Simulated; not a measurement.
# Transmission: Rh chain with two B atoms in line

The transmission of a Rh chain with two B atoms in line, at zero bias (PBE). The grey steps count the channels that the perfect lead has open at each energy, the most that could pass. Both spins are treated alike.

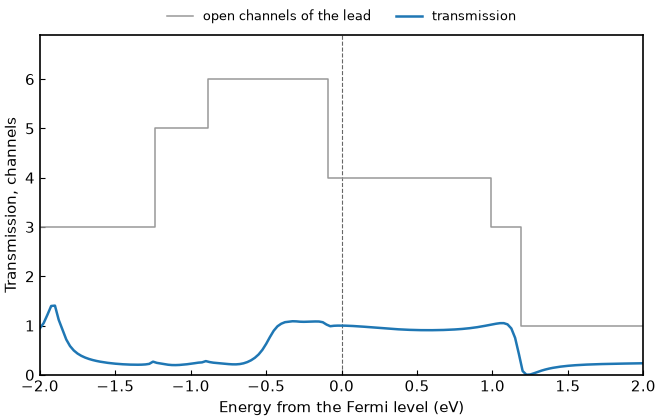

At the Fermi level the lead offers four channels for each spin, of which 0.999 gets through. That makes a conductance of 0.999 G₀ (G₀ = 2e²/h). The leads are straight, evenly spaced chains, which a free chain of such atoms needn't be. Between the leads the chain isn't straight: an atom stands 0.8 Å off the axis.

Unless a measurement is named, the values are calculated.

Cost of the run (SCF and transmission, PBE, BRh8, 18 atoms, k-mesh 1×1×2, cutoff 420 eV): 2 min of wall time on 4 threads of Intel Xeon 6975P-C (Granite Rapids), shared host.
